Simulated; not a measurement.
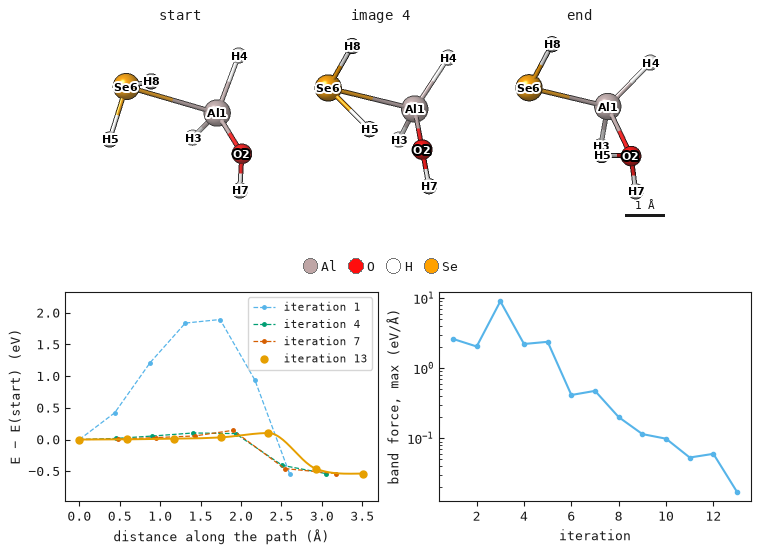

A search for the minimum-energy path of AlH5SeO by the nudged elastic band. Images are numbered from 0 (start) to 6 (end). The plot follows the band through its iterations. The picture is a ball-and-stick view, seen at a tilt.

Method: RKS PBE0-D4/def2-SVP. Settings: 5 movable images; climbing image.

> How did the profile develop, and is the result final?

The run is converged, with reservations. The band converged in 13 iterations. The largest component of the band force went from 2.6 to 0.017 eV/Å. The climbing image converged on the top of the path. Its curvatures weren't checked. The largest force component is 0.19 eV/Å at the start and 0.19 eV/Å at the end; unless such forces sit on atoms held in place, that end is no minimum, and the barrier measured from it can be far off. The first iteration put the highest image at 1.89 eV. Forward barrier 0.10 eV, backward barrier 0.64 eV, with image 4 at the top; the reaction energy is −0.54 eV.

The run behind this (8 atoms in its input) took 67 s (wall time) on 4 threads of Intel Xeon 6975P-C. Command: `dft run in.yaml --threads 4 --pin off --events-out ev --progress --plain --max-ram 9574MiB`. The host was shared with other jobs. The program was a development build.
